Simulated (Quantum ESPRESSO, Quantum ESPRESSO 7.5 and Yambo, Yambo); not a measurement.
# BaF2 (1T monolayer): G0W0 with and without spin-orbit coupling

Aim: spinor G0W0 for BaF2 (1T monolayer) beside the scalar-relativistic result.

Program: Quantum ESPRESSO 7.5 and Yambo 5.3.0. Level of theory: PBE and many-body steps on it, plane waves. Results are calculated unless marked as measured.

### 1. Set-up

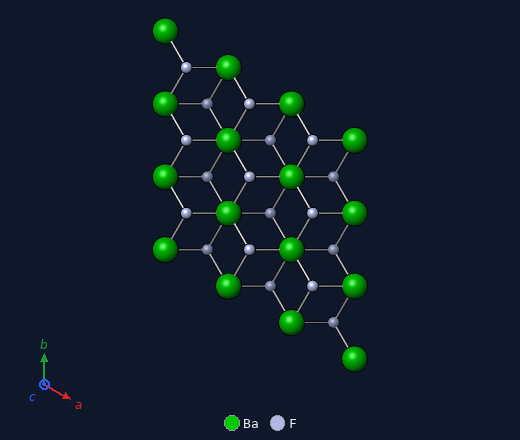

The cell as given, from above (barium green, fluorine light blue). 3×3×1 cells are drawn. Some periodic images of atoms are drawn too.

The cell holds 3 atoms: 1 Ba and 2 F. Cell: a = 4.217 Å, b = 4.217 Å, c = 15.000 Å, α = 90.0°, β = 90.0°, γ = 120.0°. Vacuum lies along c.

The structure was relaxed with PBE. The runs that relaxed it are not among those shown. Spin-orbit coupling is left out unless a step names it.

### 2. Empty states on the mesh, 6×6×1 mesh, 194 bands

This step: Quantum ESPRESSO 7.5; DFT, PBE, plane waves, norm-conserving pseudopotentials.

The sums over transitions need many empty states on a uniform mesh; this step solves for them.

Input file pw.in:

```
&control
  calculation = 'nscf'
  prefix = 'x'
  outdir = 'o'
  pseudo_dir = 'pseudo'
/
&system
  ibrav = 0
  nat = 3
  ntyp = 2
  ecutwfc = 72.0
  nbnd = 194
  force_symmorphic = .true.
/
&electrons
  conv_thr = 1e-9
  electron_maxstep = 80
  diago_full_acc = .true.
  diago_thr_init = 5e-6
/
ATOMIC_SPECIES
  Ba 137.33 Ba.upf
  F 18.998 F.upf
CELL_PARAMETERS angstrom
  4.2167468358 0.0000000000 0.0000000000
  -2.1083734179 3.6518098811 0.0000000000
  0.0000000000 0.0000000000 15.0000000000
ATOMIC_POSITIONS crystal
  Ba 0.0000000000 0.0000000000 0.5000000000
  F 0.3333333333 0.6666666667 0.5651331561
  F 0.6666666667 0.3333333333 0.4348668439
K_POINTS automatic
  6 6 1 0 0 0
```

Started as:

```console
$ OMP_NUM_THREADS=1 mpirun -n 4 pw.x -nk 4 -in pw.in > pw.out
```

Output:

```text
Program PWSCF v.7.5 starts

     This program is part of the open-source Quantum ESPRESSO suite
     for quantum simulation of materials; please cite
         "P. Giannozzi et al., J. Phys.:Condens. Matter 21 395502 (2009);
         "P. Giannozzi et al., J. Phys.:Condens. Matter 29 465901 (2017);
         "P. Giannozzi et al., J. Chem. Phys. 152 154105 (2020);
     in publications or presentations arising from this work. More details at

     Atomic positions and unit cell read from directory:
     o/x.save/

     Message from routine setup:
[...]
k = 0.0000 0.3849 0.0000 ( 16068 PWs)   bands (ev):

[...]
23.3846  23.8615  24.1759  24.3079  24.5554  24.9184  25.0039  25.4738
     [... 13 further rows ...]
    47.4161  47.5219  47.6123  47.6507  47.8261  48.0682  48.1490  48.2015
    48.7578  48.7922

          k = 0.0000-0.5774 0.0000 ( 16072 PWs)   bands (ev):

     [... further k-points ...]

     highest occupied, lowest unoccupied level (ev):    -4.8513    1.3868

     XML data file, pseudopotentials, collected wavefunctions

=------------------------------------------------------------------------------=
   JOB DONE.
=------------------------------------------------------------------------------=
```

The job ended after 55 s (4 MPI ranks of Arm Neoverse V2, shared host; peak memory 1.3 GiB).

Numbers from this step:

```
gap                                                           : 6.238 eV
k of the valence top                                          : 0.1667, 0.1667, 0
k of the conduction bottom                                    : 0, 0, 0
least direct gap                                              : 6.239 eV
k points computed                                             : 7
lowest point of the top converged band, above the valence top : 53.0209 eV
```

On this mesh the gap is 6.238 eV.

The density comes from a self-consistent run that is not shown.

### 3. Conversion and set-up

This step: Yambo 5.3.0; conversion and set-up on PBE, plane waves, norm-conserving pseudopotentials.

The states are converted to the many-body program's format and the q mesh is built.

Started as:

```console
$ (cd o/x.save; p2y > p2y.log; mv SAVE ../..); yambo > setup.log
```

Output:

```text
 Yambo, version 5.3.0

 [02] CORE Variables Setup
 =========================

  [02.01] Unit cells
  ==================

  Cell kind             :  HCP
  Atoms in the cell     :  Ba  F
  number of Ba atoms    :  1
  number of F  atoms    :  2

  List of atomic masses
  Mass of Ba    :  137.3300
  Mass of F     :  18.99800

  List of atomic coordinates    : [cc]
  Ba1       :   0.00000   0.00000  14.17295  order 1
  F1       : -0.39842E-09   4.6006       16.019      order 2
  F2       :   3.98425   2.30031  12.32669  order 3

[...]
BZ  Q-points                                      :   36

 K/Q-points units:
 rlu = crystal or reduced units; cc = cartesian coordinates; iku = interal k-units

 Q [1]          [rlu]:  0.000000  0.000000  0.000000
 Q [2]          [rlu]:  0.22542E-19  0.16667       0.0000
 Q [3]          [rlu]:  0.45083E-19  0.33333       0.0000
 Q [4]          [rlu]: -0.67625E-19 -0.50000       0.0000
 Q [5]          [rlu]:  0.166667  0.166667  0.000000
 Q [6]          [rlu]:  0.166667  0.333333  0.000000
 Q [7]          [rlu]:  0.333333  0.333333  0.000000

  [03.01] X indexes
  =================

   [03.01.01] Sigma indexes
   ========================

 [06] Game Over & Game summary
```

### 4. Scalar-relativistic

G0W0 replaces the xc potential by the self-energy, built once from these orbitals. Only a window of levels is corrected, while the sums run over the empty bands that the input names.

This step: G0W0 on PBE, plane waves, norm-conserving pseudopotentials.

Input file gw1.in:

```
HF_and_locXC
gw0
dyson
ppa
em1d
rim_cut
rim_w
RandQpts= 3000000
RandGvec= 100 RL
CUTGeo= "slab z"
RandGvecW= 9 RL
EXXRLvcs= 72 Ry
VXCRLvcs= 288 Ry
Chimod= "HARTREE"
% BndsRnXp
 1 | 194 |
%
NGsBlkXp= 10.5 Ry
% LongDrXp
 1 | 1 | 0 |
%
% GbndRnge
 1 | 194 |
%
DysSolver= "n"
ExtendOut
PPAPntXp= 27.21138 eV
% QPkrange
 5 | 5 | 11 | 14 |
 1 | 1 | 11 | 14 |
%
```

Started as:

```console
$ OMP_NUM_THREADS=1 mpirun -n 4 yambo -F gw1.in -J gw1 -C gw1 > gw1.log
```

Output:

```text
 Yambo, version 5.3.0

 [02] CORE Variables Setup
 =========================

  [... cell, symmetries and grids as in the set-up ...]

  [02.05] Energies & Occupations
  ==============================

  [X] === General ===
  [X] Electronic Temperature                        :  0.000000  0.000000 [eV K]
  [X] Bosonic    Temperature                        :  0.000000  0.000000 [eV K]
  [X] Finite Temperature mode                       : no
  [X] El. density                                   :  0.10390E+24 [cm-3]
  [X] Fermi Level                                   : -4.851256 [eV]

  [X] === Gaps and Widths ===
  [X] Conduction Band Min                           :  6.238022 [eV]
  [X] Valence Band Max                              :  0.000000 [eV]
  [X] Filled Bands                                  :  12
  [X] Empty Bands                                   :   13  194
  [X] Direct Gap                                    :  6.239252 [eV]
  [X] Direct Gap localized at k                     :  1
  [X] Indirect Gap                                  :  6.238022 [eV]
  [X] Indirect Gap between kpts                     :   5   1
  [X] Last valence band width                       :  0.075739 [eV]
  [X] 1st conduction band width                     :  1.762546 [eV]

 [03] Transferred momenta grid and indexing
 ==========================================

 IBZ Q-points                                      :   7
 BZ  Q-points                                      :   36

 K/Q-points units:
 rlu = crystal or reduced units; cc = cartesian coordinates; iku = interal k-units

 Q [1]          [rlu]:  0.000000  0.000000  0.000000
 Q [2]          [rlu]:  0.22542E-19  0.16667       0.0000
 Q [3]          [rlu]:  0.45083E-19  0.33333       0.0000
 Q [4]          [rlu]: -0.67625E-19 -0.50000       0.0000
 Q [5]          [rlu]:  0.166667  0.166667  0.000000
 Q [6]          [rlu]:  0.166667  0.333333  0.000000
 Q [7]          [rlu]:  0.333333  0.333333  0.000000

 [04] Coloumb potential Random Integration (RIM)
 ===============================================

 Performing RIM of v_slab

  [04.01] RIM initialization
  ==========================

  * Diagonal components only detected *

  8 x (sBL volume)        :  0.035363 [a.u.]
  sBZ random points       :  3000000
  Points outside the sBZ  :  24001124
  RL volume               :  0.159135 [a.u.]
  Integrated volume       :  0.159128 [a.u.]

  [04.02] RIM integrals
  =====================

  Gamma point sphere radius             :  0.035631 [a.u.]
  Points outside the sphere             :  2398760
  [Int_sBZ(q=0) 1/q^2]*(Vol_sBZ)^(-1/3) =:  7.425070
                                 should be <:  7.795600

  Summary of Coulomb integrals for non-metallic bands |Q|[au] RIM/Bare

  Q [1] 0.100000E-4 0.952469 * Q [2] 0.151748 0.969489
  Q [5] 0.262834 1.015545 * Q [3] 0.303495 1.017749
  Q [6] 0.401486 1.015738 * Q [4] 0.455243 1.013878
  Q [7] 0.525669 1.010823
  Non-periodic chartesian directions : none
  Optical renormalization            :  28.34589 [au]
  Polarizability dimension           : length

 [05] Coloumb potential CutOffslab
 =================================

 Cut directionsZ
 Slab Cutoff:Z
 Symmetry test passed : yes

 [06] Dipoles
 ============

  [06.01] Setup: observables and procedures
  =========================================

 [07] Dynamic Dielectric Matrix (PPA)
 ====================================

 [WR./gw1//ndb.pp]---------------------------------------------------------------
  Brillouin Zone Q/K grids (IBZ/BZ)                :    7   36    7   36
  RL vectors                                       :  19113 [WF]
  Coulomb cutoff potential                         : slab z
  Electronic Temperature                           :  0.000000 [K]
  Bosonic    Temperature                           :  0.000000 [K]
  PPA    diel. fun.  energies                      : Perdew, Burke & Ernzerhof(X)+Perdew, Burke & Ernzerhof(C)
  wavefunctions                                    : Perdew, Burke & Ernzerhof(X)+Perdew, Burke & Ernzerhof(C)
[...]
RL vectors in the sum                            :  19113
  [r,Vnl] included                                 : yes
  Field direction                                  :  0.707107E-5  0.707107E-5   0.00000
  BZ energy Double Grid                            : no
  BZ energy DbGd points                            : 0
  BZ Q point size factor                           : -1.000000
  X Optical Averaged directions                    : none

 [08] Local Exchange-Correlation + Non-Local Fock
 ================================================

 [VXC] Plane waves :  128685
 [EXS] Plane waves :  16169

 QP @ state[ 1 ] K range:  1  1
 QP @ state[ 1 ] b range:  11  14
 QP @ state[ 2 ] K range:   5   5
 QP @ state[ 2 ] b range:  11  14

 [xc] Functional : Perdew, Burke & Ernzerhof(X)+Perdew, Burke & Ernzerhof(C)
 [xc] LIBXC used to calculate xc functional
  PP Number of Atomic Species                      :  2
  NLCC RL compoments                               :  128685
  PP Number of Atomic Species                      :  2
  NLCC RL compoments                               :  128685

 [xc] E_xc :  -13.08809 [Ha]
      E_xc :  -26.17618 [Ry]

  Local XC kind (lXC) : Perdew, Burke & Ernzerhof(X)+Perdew, Burke & Ernzerhof(C)
  Non-Local XC kind (nlXC) : Hartree-Fock

  Corrections @ K [1] :  [eV]
 <11|nlXC|11> = -29.26417  0.19089E-16 <11|lXC|11> = -21.85889  0.000000
 <12|nlXC|12> = -29.26421 -0.49313E-18 <12|lXC|12> = -21.85889  0.18882E-15
 <13|nlXC|13> = -1.796942  0.11312E-18 <13|lXC|13> = -4.546656  0.000000
 <14|nlXC|14> = -1.239699  0.15579E-18 <14|lXC|14> = -3.040162  0.000000

  Corrections @ K [5] :  [eV]
 <11|nlXC|11> = -28.67253 -0.17517E-17 <11|lXC|11> = -21.25353 -0.47204E-15
 <12|nlXC|12> = -29.20083  0.96179E-17 <12|lXC|12> = -21.79038 -0.37763E-15
 <13|nlXC|13> = -2.339680 -0.23602E-18 <13|lXC|13> = -5.264931  0.94408E-16
 <14|nlXC|14> = -3.535172  0.21906E-18 <14|lXC|14> = -6.737483 -0.32453E-16

 [09] Dyson equation: Newton solver
 ==================================

  [09.01] RIM-W interpolation
  ===========================

  [WARNING] RIM-W works only for 2D semiconductors with slab cutoff
  Found compatible q grid: 2D
  q_min[ 1 ]:  0.16667      0.13897E-11   0.0000     [rlu]
   0.166667  0.083333  0.000000 [iku]
  q_min[ 2 ]:  0.22542E-19  0.16667       0.0000     [rlu]
   0.22542E-19  0.16667       0.0000     [iku]
  G-vectors :   9
  G-vectors loaded:   61
  Number of interpolated frequencies:  2

  Evaluating coefficients q = 0
  Evaluating coefficients q = 0

  [09.02] RIM-W integrals
  =======================

  8 x (sBL volume)        :  0.035363 [a.u.]
  sBZ random points       :  3000000
  Points outside the sBZ  :  24001124
  RL volume               :  0.159135 [a.u.]
  Integrated volume       :  0.159128 [a.u.]

  [09.03] RIM integrals
  =====================

  Comparison between head Wc = W - v averages: < Wc > [au] RIM-W/RIM

   < -Wc [Q = 1] > 0.654566E-2 0.312487E-5 * < -Wc [Q = 2] > 0.001940 0.001879
   < -Wc [Q = 3] > 0.437458E-3 0.431728E-3 * < -Wc [Q = 4] > 0.160937E-3 0.159663E-3
   < -Wc [Q = 5] > 0.610973E-3 0.602001E-3 * < -Wc [Q = 6] > 0.220822E-3 0.218924E-3
   < -Wc [Q = 7] > 0.109918E-3 0.109294E-3

  Comparison between head Wc = W - v averages: < Wc > [au] RIM-W/RIM

   < -Wc [G = 1,G`=0] > 0.654566E-2 0.312487E-5 * < -Wc [G = 2,G`=0] >-0.773478E-3  0.00000
   < -Wc [G = 3,G`=0] >-0.773412E-3  0.00000 * < -Wc [G = 4,G`=0] > 0.479865E-4  0.00000
   < -Wc [G = 5,G`=0] > 0.479779E-4  0.00000 * < -Wc [G = 6,G`=0] >-0.157135E-4  0.00000
   < -Wc [G = 7,G`=0] >-0.157003E-4  0.00000 * < -Wc [G = 8,G`=0] >-0.205159E-5  0.00000
   < -Wc [G = 9,G`=0] >-0.205323E-5  0.00000

 [10] G0W0 (W PPA)
 =================

 [  GW  ] Bands range     :    1  194
 [GW/PPA] G damping       :  0.100000 [eV]

 QP @ state[ 1 ] K range:  1  1
 QP @ state[ 1 ] b range:  11  14
 QP @ state[ 2 ] K range:   5   5
 QP @ state[ 2 ] b range:  11  14

  Sc/G bands                                       :    1  194
  Sc/G damping                                     :  0.100000 ev
  Sc bands terminator                              : no
  Sx RL components                                 :  16169

  QP @ state[ 1 ] K range                          :  1  1
  QP @ state[ 1 ] b range                          :  11  14
  QP @ state[ 2 ] K range                          :   5   5
  QP @ state[ 2 ] b range                          :  11  14
  GF energies kind                                 : Perdew, Burke & Ernzerhof(X)+Perdew, Burke & Ernzerhof(C)
  GF WF`s kind                                     : Perdew, Burke & Ernzerhof(X)+Perdew, Burke & Ernzerhof(C)
  Xs energies kind                                 : Perdew, Burke & Ernzerhof(X)+Perdew, Burke & Ernzerhof(C)
  Xs WF`s kind                                     : Perdew, Burke & Ernzerhof(X)+Perdew, Burke & Ernzerhof(C)

 [14] Game Over & Game summary
```

Hardware: 4 MPI ranks.

This step gave:

* G0W0 gap on the points computed: 9.777 eV
* starting gap on the mesh: 6.238 eV
* k of the valence top: 0, 0, 0
* k of the conduction bottom: 0, 0, 0
* least direct G0W0 gap on the computed points: 9.777 eV
* Z at the valence top: 0.8070
* Z at the conduction bottom: 0.9359

The gap on the mesh goes from 6.24 eV to 9.78 eV, a correction of +3.54 eV.

### 5. Empty states on the mesh, 6×6×1 mesh, 388 bands

This step: Quantum ESPRESSO 7.5; DFT, PBE with spin-orbit coupling, plane waves, norm-conserving pseudopotentials.

Edit pw.in of step 2 so:

```diff
@@ -11,4 +11,6 @@
   ecutwfc = 72.0
-  nbnd = 194
+  nbnd = 388
   force_symmorphic = .true.
+  noncolin = .true.
+  lspinorb = .true.
 /
```

Started as:

```console
$ OMP_NUM_THREADS=1 mpirun -n 4 pw.x -nk 4 -in pw.in > pw.out
```

Output:

```text
[banner, memory and clock lines left out]
Program PWSCF v.7.5 starts

     Atomic positions and unit cell read from directory:
     o/x.save/

     Message from routine setup:
     using ibrav=0 with symmetry is DISCOURAGED, use correct ibrav instead

     G-vector sticks info

     bravais-lattice index     =            0
     lattice parameter (alat)  =       7.9685  a.u.
     unit-cell volume          =    1558.7395 (a.u.)^3
     number of atoms/cell      =            3
     number of atomic types    =            2
     number of electrons       =        24.00
[...]
[... 37 further rows ...]
[...]
47.7354  47.7354  48.3367  48.3367

          k = 0.0000 0.3849 0.0000 ( 16068 PWs)   bands (ev):

[...]
12.8392  12.8392  13.3754  13.3754  13.6947  13.6947  13.9054  13.9054
     [... 37 further rows ...]
    47.8271  47.8271  48.0640  48.0640  48.1487  48.1487  48.2029  48.2029
    48.7424  48.7424  48.7960  48.7960

          k = 0.0000-0.5774 0.0000 ( 16072 PWs)   bands (ev):

     [... further k-points ...]

     highest occupied, lowest unoccupied level (ev):    -4.7918    1.3888

     XML data file, pseudopotentials, collected wavefunctions
```

Wall time 5.8 min (4 MPI ranks); peak memory 4.4 GiB; 23 min of CPU time.

This step gave:

| Property | Result |
| --- | --- |
| gap | 6.181 eV |
| k of the valence top | 0, 0, 0 |
| k of the conduction bottom | 0, 0, 0 |
| least direct gap | 6.181 eV |
| k points computed | 7 |
| lowest point of the top converged band, above the valence top | 52.9733 eV |

On this mesh the gap is 6.181 eV.

The density comes from a self-consistent run that is not shown, made with spin-orbit coupling and fully relativistic files.

[end of part 1 of 2]

[Paths, hosts, dates, memory and timing lines, banners, echoed tables and standing remarks are left out of the program output.]

[Logs are printed without paths, hosts, clocks, repeated set-up lines and the standing remarks that a program may print on its own settings, such as how far it seeks lower states.]

[Runs of the session that timed out or met a known fault of the program may be left out.]

[Hosts, paths, dates, database ids (printed as entryN), source tags and the programs' standing remarks are cut or masked in the printed files.]
